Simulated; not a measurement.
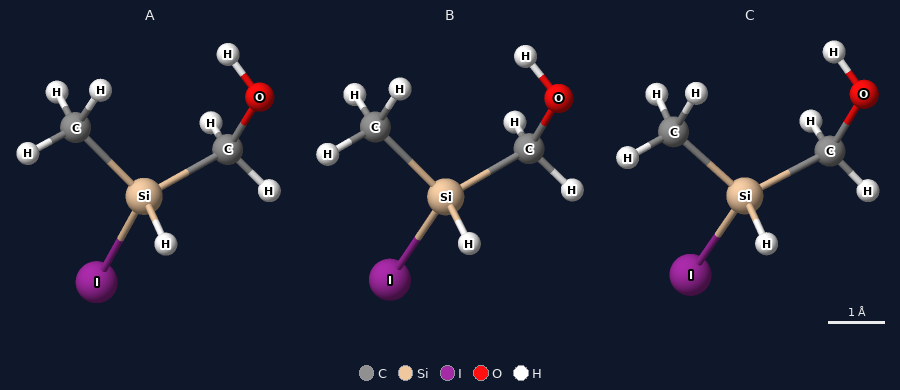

3 geometries from one relaxation of C2H7IOSi, in shuffled order. The picture is a ball-and-stick view, seen at a tilt.

The run was meant to prepare an end point of a later path (torsion) calculation, from a guessed geometry; whether the relaxed structure still is that end point isn't judged here.

These are results of RKS PBE-D4/def2-SVP, not measurements. Set-up: no spin polarisation; force threshold 0.015 eV/Å; at most 40 steps.

### Order the frames from highest to lowest energy.

C, A, B. They are steps 0, 1, 7, at +46.6 kJ/mol, +6.64 kJ/mol relative to the last. Over 6 accepted moves (7 points after the start) the energy falls by 46.6 kJ/mol. The largest force component goes from 4.9 to 0.0043 eV/Å. The line search rejected the trial step at point 6 of the run, counted from 0. The atom that moves furthest after the best rigid fit is an H atom (0.20 Å). By element the largest moves are H 0.20 Å, O 0.17 Å, C 0.10 Å, I 0.09 Å, Si 0.03 Å. Some distances before and after: C–H 1.022 → 1.110 Å, C–Si 1.811 → 1.885 Å, C–H 1.053 → 1.108 Å, I–Si 2.445 → 2.488 Å. Among the angles between lasting bonds that change: O–C–H 103.7° → 113.4°, Si–C–O 115.4° → 109.0°, H–C–H 112.6° → 106.2°. The run took 35 s on 2 threads of Intel(R) Xeon(R) Platinum 8259CL CPU @ 2.50GHz (Skylake/Cascade Lake), on a shared host, peak memory 0.2 GiB.
